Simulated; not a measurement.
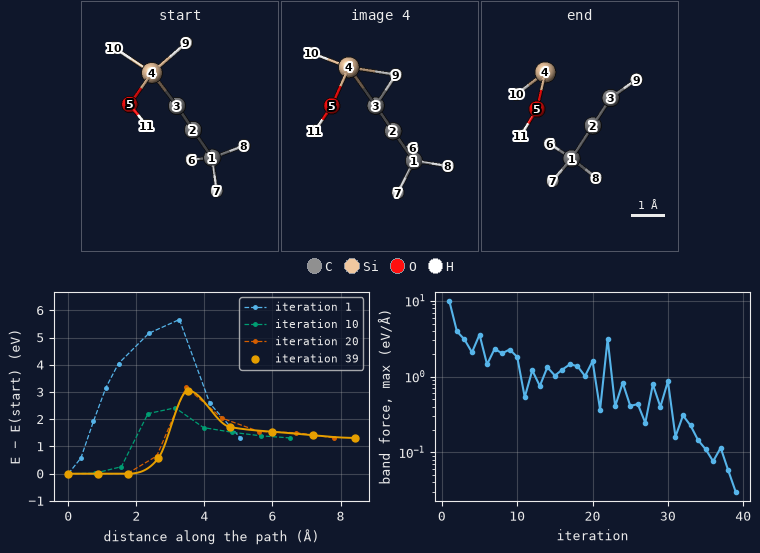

NEB run on C₃H₆OSi. Images are numbered from 0 (start) to 8 (end). The plot follows the band through its iterations. Style: ball-and-stick. Shown from a free direction.

Computed with an electronic-structure code, RKS B3LYP-D4/6-31G. Set-up: 7 movable images; climbing image; force threshold 0.05 eV/Å; iteration limit 56; starting path through a guess of the saddle point.

Did the band converge, and can the barrier be trusted?

The result is final at these settings. The band converged in 39 iterations. The largest component of the band force went from 9.9 to 0.03 eV/Å. The climbing image converged on the top of the path. Its vibrational analysis gives one imaginary mode (1133i cm⁻¹), as a transition state must have. The first iteration put the highest image at 5.66 eV. The highest point, image 4, lies 3.05 eV above the start and 1.74 eV above the end; the end is at +1.31 eV relative to the start.

Limits of the set-up: the basis has no polarisation functions, which atoms past neon need.

Cost: 12 min on 1 thread of Arm Neoverse V2, on a shared host, peak memory 0.14 GiB.
